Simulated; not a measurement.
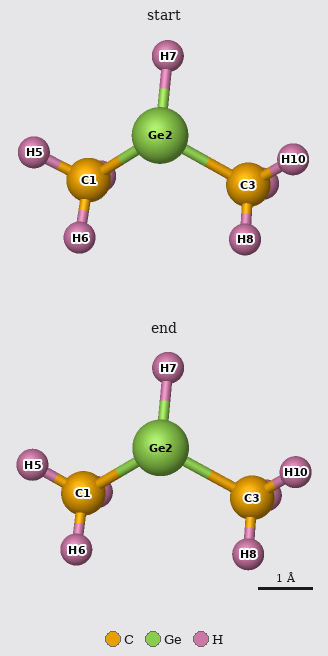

The structure of C$_{2}$H$_{7}$Ge (multiplicity 2) (coarse preliminary run) before (top) and after (bottom) a relaxation, at one scale.

Style: ball-and-stick. Shown at a tilt.

The start comes from a force field.

Theory: UKS PBE-D4/def2-SVP. (force threshold 0.03 eV/Å; at most 200 steps)

Question: What changed between the two?

Answer: The atom that moves furthest after the best rigid fit is a C atom (0.097 Å). Largest moves by element: C 0.097 Å, H 0.096 Å, Ge 0.026 Å. Among the contacts that change: C–Ge 1.884 → 1.981 Å, C–H 1.163 → 1.107 Å, C–H 1.056 → 1.111 Å, C–Ge 1.929 → 1.981 Å. Among the angles between lasting bonds that change: H–C–H 104.5° → 108.8°, H–C–H 104.7° → 108.7°, Ge–C–H 112.7° → 109.5°. After 3 accepted moves (4 points after the start) the energy has fallen by 0.308 eV. Largest force component: 3.7 eV/Å at the start, 0.018 eV/Å at the end. The line search rejected the trial step at point 2 of the run, counted from 0.

Cost: a run of the calculation behind this (10 atoms in its input) took 7.5 s (wall time) on 4 threads of Arm Neoverse V1. The command was `dft run in.yaml --threads 4 --pin off --events-out ev --progress --plain --max-ram 10444MiB`. The host was shared, and the program was a development build.
